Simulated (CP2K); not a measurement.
**MP2/cc-pVDZ run of BNH3F3 (SMILES [NH3+][B-](F)(F)F)**

Aim: the vertical singlet–triplet gap of BNH3F3 at MP2/cc-pVDZ, from 2 runs. 

Program for the calculation: CP2K 2026.2.

## (1) The molecule

The species is BNH3F3 (8 atoms), meant as a singlet with charge 0. As SMILES, `[NH3+][B-](F)(F)F`. Geometry: relaxed at PBE0-D4/def2-TZVP.

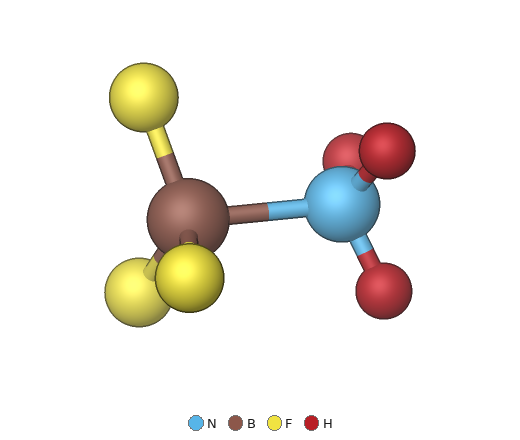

Viewed from a chosen angle; nitrogen blue, boron brown, fluorine yellow, hydrogen red.

## (2) A single-point energy at MP2/cc-pVDZ

mol.inp reads:

```
&GLOBAL
    PROJECT mol
    RUN_TYPE ENERGY
    PRINT_LEVEL MEDIUM
&END GLOBAL

&FORCE_EVAL
    METHOD Quickstep
    &DFT
        BASIS_SET_FILE_NAME ./cc_pvdz.basis
        POTENTIAL_FILE_NAME POTENTIAL
        CHARGE 0
        MULTIPLICITY 1
        ! Quickstep
        &QS
            METHOD GAPW
            EPS_DEFAULT 1.0E-10
        &END QS
        &MGRID
            CUTOFF 280
            REL_CUTOFF 50
            NGRIDS 4
        &END MGRID
        &POISSON
            PERIODIC NONE
            POISSON_SOLVER MULTIPOLE
        &END POISSON
        ! SCF settings
        &SCF
            SCF_GUESS ATOMIC
            EPS_SCF 1.0E-06
            MAX_SCF 50
            &OT ON
                MINIMIZER CG
                PRECONDITIONER FULL_ALL
            &END OT
            &OUTER_SCF
                EPS_SCF 1.0E-06
                MAX_SCF 5
            &END OUTER_SCF
        &END SCF
        ! exchange and correlation
        &XC
            &XC_FUNCTIONAL NONE
            &END XC_FUNCTIONAL
            &HF
                FRACTION 1
                &SCREENING
                    EPS_SCHWARZ 1.0E-10
                    SCREEN_ON_INITIAL_P F
                &END SCREENING
                &INTERACTION_POTENTIAL
                    POTENTIAL_TYPE COULOMB
                &END INTERACTION_POTENTIAL
                &MEMORY
                    MAX_MEMORY 1050
                &END MEMORY
            &END HF
            ! correlation from orbitals
            &WF_CORRELATION
                &MP2
                    METHOD DIRECT_CANONICAL
                &END MP2
                MEMORY 900
            &END WF_CORRELATION
        &END XC
        ! extra output
        &PRINT
            &MOMENTS
                PERIODIC F
                REFERENCE COM
                MAX_MOMENT 1
            &END MOMENTS
            &MO_CUBES
                NLUMO 1
                NHOMO -1
                WRITE_CUBE F
            &END MO_CUBES
            &LOWDIN ON
            &END LOWDIN
            &HIRSHFELD OFF
            &END HIRSHFELD
        &END PRINT
    &END DFT
    &SUBSYS
        &CELL
            ABC [angstrom] 9.8 9.3 10.2
            PERIODIC NONE
        &END CELL
        &COORD
            N     -0.501800    -0.052400     0.645700
            B      0.531500     0.038700    -0.668100
            F      1.521100    -0.860400    -0.378100
            F     -0.251400    -0.312100    -1.733900
            F      0.943600     1.343300    -0.679400
            H     -1.280300     0.587300     0.522000
            H     -0.006300     0.194600     1.496700
            H     -0.864300    -0.996100     0.739300
        &END COORD
        &TOPOLOGY
            &CENTER_COORDINATES
            &END CENTER_COORDINATES
        &END TOPOLOGY
        &KIND N
            BASIS_SET cc-pVDZ
            POTENTIAL ALL
            LEBEDEV_GRID 194
            RADIAL_GRID 100
        &END KIND
        &KIND B
            BASIS_SET cc-pVDZ
            POTENTIAL ALL
            LEBEDEV_GRID 194
            RADIAL_GRID 100
        &END KIND
        &KIND F
            BASIS_SET cc-pVDZ
            POTENTIAL ALL
            LEBEDEV_GRID 194
            RADIAL_GRID 100
        &END KIND
        &KIND H
            BASIS_SET cc-pVDZ
            POTENTIAL ALL
            LEBEDEV_GRID 194
            RADIAL_GRID 100
        &END KIND
    &END SUBSYS
&END FORCE_EVAL
```

Run with:

```sh
$ OMP_NUM_THREADS=1 cp2k.psmp -i mol.inp > mol.out 2>&1
```

The program printed, cut to the lines that bear on the results:

```text
CP2K| version string:                                       CP2K version 2026.2
[...]
 GLOBAL| Method name                                                        CP2K
[...]
 GLOBAL| Run type                                                         ENERGY
[...]
 DFT| Spin restricted Kohn-Sham (RKS) calculation                            RKS
 DFT| Multiplicity                                                             1
[...]
 DFT| Charge                                                                   0
[...]
 QS| Method:                                                                GAPW
[...]
 QS| Density cutoff [a.u.]:                                                140.0
[...]
 QS| Relative density cutoff [a.u.]:                                        25.0
[...]
                             - Atoms:                                          8
[...]
                             - Spherical basis functions:                     85
[...]
 Number of electrons:                                                         42
[...]
     1 OT CG       0.15E+00   15.6     0.25106893      -366.7943530779 -3.67E+02
[...]
    23 OT CG       0.26E+00    1.1     0.00000085      -379.4336562192 -4.80E-10
  *** SCF run converged in    23 steps ***
[...]
  Overlap energy of the core charge distribution:               0.00000591850808
  Self energy of the core charge distribution:               -381.97350548299426
  Core Hamiltonian energy:                                    -26.08804148003026
  Hartree energy:                                              84.57286358908948
  Exchange-correlation energy:                                  0.00000000000000
  Hartree-Fock Exchange energy:                               -42.03368669610358
[...]
                     Mulliken Population Analysis
 #  Atom  Element  Kind  Atomic population                           Net charge
       1     N        1          7.058933                             -0.058933
       2     B        2          4.443903                              0.556097
       3     F        3          9.318332                             -0.318332
       4     F        3          9.318547                             -0.318547
       5     F        3          9.318105                             -0.318105
       6     H        4          0.847401                              0.152599
       7     H        4          0.847189                              0.152811
       8     H        4          0.847590                              0.152410
 # Total charge                             42.000000                 -0.000000
[...]
  Dipole moment [Debye]
    X= -0.4003615E+01 Y= -0.3549327E+00 Z=  0.5087151E+01  Total=      6.4833645
[...]
 HOMO - LUMO gap [eV] :   18.526709
[...]
 ENERGY| Total FORCE_EVAL ( QS ) energy [hartree]           -380.273308333273803
[...]
```

Run time: 82 s. Hardware: 1 thread of Intel Xeon at 2.50GHz (Skylake/Cascade Lake), shared host; peak memory 0.57 GiB.

## (3) The triplet at the same level

job.inp reads:

```
&FORCE_EVAL
  METHOD QUICKSTEP
  &DFT
    BASIS_SET_FILE_NAME ./cc_pvdz.basis
    POTENTIAL_FILE_NAME POTENTIAL
    MULTIPLICITY 3
    LSD T
    ! Quickstep
    &QS
      METHOD GAPW
      EPS_DEFAULT 1.0E-10
    &END QS
    &MGRID
      CUTOFF 280
      REL_CUTOFF 50
      NGRIDS 4
    &END MGRID
    &POISSON
      PERIODIC NONE
      POISSON_SOLVER MULTIPOLE
    &END POISSON
    ! SCF settings
    &SCF
      SCF_GUESS ATOMIC
      EPS_SCF 1.0E-06
      MAX_SCF 40
      &OT
        MINIMIZER CG
        PRECONDITIONER FULL_ALL
      &END OT
      &OUTER_SCF
        EPS_SCF 1.0E-06
        MAX_SCF 10
      &END OUTER_SCF
    &END SCF
    ! exchange and correlation
    &XC
      &XC_FUNCTIONAL NONE
      &END XC_FUNCTIONAL
      &HF
        FRACTION 1
        &SCREENING
          EPS_SCHWARZ 1.0E-10
        &END SCREENING
        &MEMORY
          MAX_MEMORY 1050
        &END MEMORY
      &END HF
      &WF_CORRELATION
        &MP2
          METHOD DIRECT_CANONICAL
        &END MP2
        MEMORY 900
      &END WF_CORRELATION
    &END XC
    ! extra output
    &PRINT
      &MOMENTS
        PERIODIC F
        REFERENCE COM
        MAX_MOMENT 1
      &END MOMENTS
      &MO_CUBES
        NLUMO 3
        NHOMO -1
        WRITE_CUBE F
      &END MO_CUBES
      &LOWDIN ON
      &END LOWDIN
      &HIRSHFELD OFF
      &END HIRSHFELD
    &END PRINT
  &END DFT
  ! structure
  &SUBSYS
    &CELL
      ABC 9.8 9.3 10.2
      PERIODIC NONE
    &END CELL
    &COORD
      N     -0.501800    -0.052400     0.645700
      B      0.531500     0.038700    -0.668100
      F      1.521100    -0.860400    -0.378100
      F     -0.251400    -0.312100    -1.733900
      F      0.943600     1.343300    -0.679400
      H     -1.280300     0.587300     0.522000
      H     -0.006300     0.194600     1.496700
      H     -0.864300    -0.996100     0.739300
    &END COORD
    &TOPOLOGY
      &CENTER_COORDINATES
      &END CENTER_COORDINATES
    &END TOPOLOGY
    &KIND N
      BASIS_SET cc-pVDZ
      POTENTIAL ALL
      LEBEDEV_GRID 194
      RADIAL_GRID 100
    &END KIND
    &KIND B
      BASIS_SET cc-pVDZ
      POTENTIAL ALL
      LEBEDEV_GRID 194
      RADIAL_GRID 100
    &END KIND
    &KIND F
      BASIS_SET cc-pVDZ
      POTENTIAL ALL
      LEBEDEV_GRID 194
      RADIAL_GRID 100
    &END KIND
    &KIND H
      BASIS_SET cc-pVDZ
      POTENTIAL ALL
      LEBEDEV_GRID 194
      RADIAL_GRID 100
    &END KIND
  &END SUBSYS
&END FORCE_EVAL

&GLOBAL
  PROJECT_NAME job
  RUN_TYPE ENERGY
  PRINT_LEVEL MEDIUM
&END GLOBAL
```

Run with:

```sh
$ OMP_NUM_THREADS=1 cp2k.psmp -i job.inp -o job.out
```

The program printed, cut to the lines that bear on the results:

```text
CP2K| version string:                                       CP2K version 2026.2
[...]
 GLOBAL| Method name                                                        CP2K
[...]
 GLOBAL| Run type                                                         ENERGY
[...]
 DFT| Spin unrestricted (spin-polarized) Kohn-Sham calculation               UKS
 DFT| Multiplicity                                                             3
[...]
 DFT| Charge                                                                   0
[...]
 QS| Method:                                                                GAPW
[...]
 QS| Density cutoff [a.u.]:                                                140.0
[...]
 QS| Relative density cutoff [a.u.]:                                        25.0
[...]
                             - Atoms:                                          8
[...]
                             - Spherical basis functions:                     85
[...]
 Number of electrons:                                                         22
[...]
     1 OT CG       0.15E+00   17.1     0.14677525      -364.4306913699 -3.64E+02
[...]
    15 OT CG       0.72E+00    1.8     0.00000057      -379.0683291280 -2.51E-09
  *** SCF run converged in    15 steps ***
[...]
  Overlap energy of the core charge distribution:               0.00000591850808
  Self energy of the core charge distribution:               -381.97350548299426
  Core Hamiltonian energy:                                    -26.25852187450469
  Hartree energy:                                              84.97889668649032
  Exchange-correlation energy:                                  0.00000000000000
  Hartree-Fock Exchange energy:                               -41.83479495744646
[...]
  Dipole moment [Debye]
    X= -0.1176547E+01 Y= -0.1010892E+00 Z=  0.1499115E+01  Total=      1.9083574
[...]
 HOMO - LUMO gap [eV] :   12.672829
[...]
 ENERGY| Total FORCE_EVAL ( QS ) energy [hartree]           -379.906196208363212
[...]
```

Run time: 4.1 min. Hardware: 1 thread of Intel Xeon at 2.50GHz (Skylake/Cascade Lake), shared host; peak memory 0.6 GiB.

## (4) What came out

At MP2/cc-pVDZ:

| quantity | value |
| --- | --- |
| singlet: total energy | -380.27331 Eh |
| singlet: dipole moment (of the density that the program reports) | 6.48 D |
| singlet: HOMO energy (Hartree–Fock orbitals) | -14.96 eV |
| singlet: LUMO energy (Hartree–Fock orbitals) | 3.57 eV |
| singlet: HOMO–LUMO gap (Hartree–Fock orbitals) | 18.53 eV |
| singlet: correlation energy | -839.7 mEh |
| triplet: total energy | -379.90620 Eh |
| triplet: dipole moment (of the density that the program reports) | 1.91 D |
| triplet: HOMO energy (Hartree–Fock orbitals) (highest over α and β) | -3.96 eV |
| triplet: correlation energy | -837.9 mEh |
| triplet: ⟨S²⟩ of the reference determinant | 2.012 |
| vertical energy of the triplet above the singlet | 9.990 eV |

**Reading.** At this shape the triplet lies 9.99 eV (230 kcal/mol) above the singlet.
